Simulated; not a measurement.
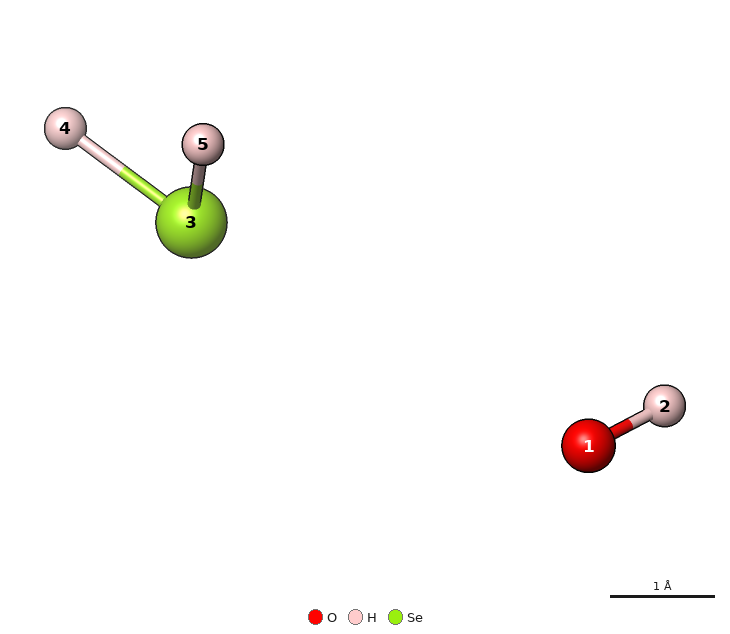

(Drawn from a calculation with the program.)

The atoms are numbered. Charge −1, singlet. Geometry: a pair of rigid molecules at a changed separation.

What are the angles H4–Se3–H5?

```tsv
angle	degrees
H4–Se3–H5	86.9
```

The PBE-D4/def2-TZVPPD run behind this (5 atoms in its input) took 3.8 s of wall time on 2 threads of Arm Neoverse V1. The host was shared with other jobs. The program was a development build.
